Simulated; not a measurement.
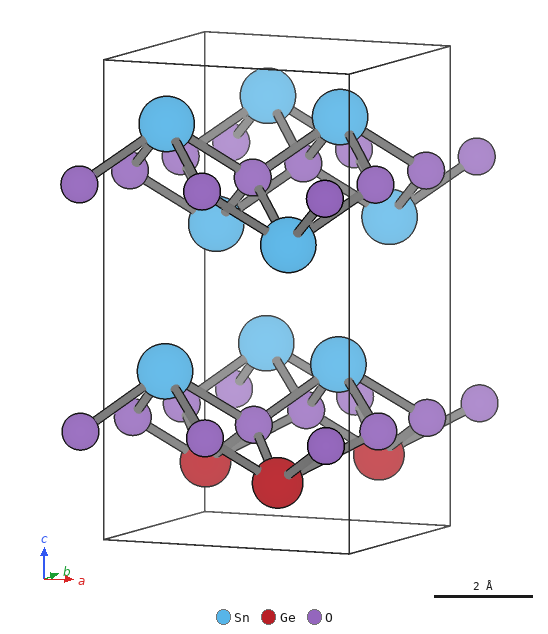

View slightly off an axis, drawn as a ball-and-stick model. One conventional unit cell is framed, with atoms on its boundary repeated. Some neighbours outside the box are added. Cell: a = 5.43 Å, b = 5.42 Å, c = 9.88 Å, α = 90.00°, β = 90.58°, γ = 90.00°.

Origin of the cell: a structure type filled with these elements by a generator (whether the compound takes this form wasn't checked). Earlier steps of the study, as a rule a relaxation of our own, may have changed the cell and positions, so they can lie some per cent off the listed ones. A calculation with the program used it as input.

Question: What structure is drawn here?

Answer: The formula is Sn₃GeO₄. Symmetry: Cm (No. 8), base-centred monoclinic lattice. Counting shared atoms by their share gives 6 Sn, 2 Ge, 8 O, or 16 atoms. Counting atoms within bonding range gives coordination numbers of Sn 4, Ge 4 and O 4.

Theory: DFT PBE, scalar-relativistic, plane waves, PAW. Numerical settings: 420 eV cutoff, k-points about 0.20 Å⁻¹ apart, Gaussian smearing of 0.02 eV, no spin polarisation.

Question: What is the band gap, if any?

Answer: A semiconductor at this level, with a gap of 0.88 eV, indirect.

Question: What net charge does each kind of atom have (Bader)?

Answer: Sn +1.27 to +1.30 e; Ge +1.18 e; O -1.26 e.

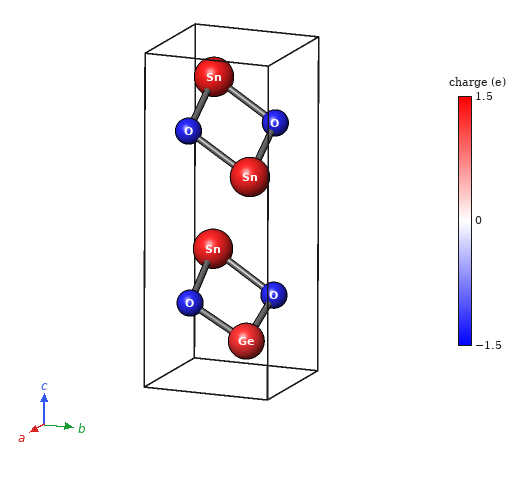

The atoms coloured by those charges. The run's cell of 8 atoms is drawn, so axes and origin can differ from the first picture.

Question: Is the structure in equilibrium?

Answer: Yes. The largest force is 0.01 eV/Å. The pressure is 0.0 GPa, close to zero.

Run time: the PBE single point behind this (8 atoms in its input) took 52 s on 4 threads of Intel Xeon 6975P-C (Granite Rapids), with a peak memory of 1.5 GiB. Launch command: `dft run input.yaml --threads 4 --pin off --max-ram 8192MiB --backend cpu --events-out ev --progress --plain --runs-dir out`. The host was shared, and the program was a development build.
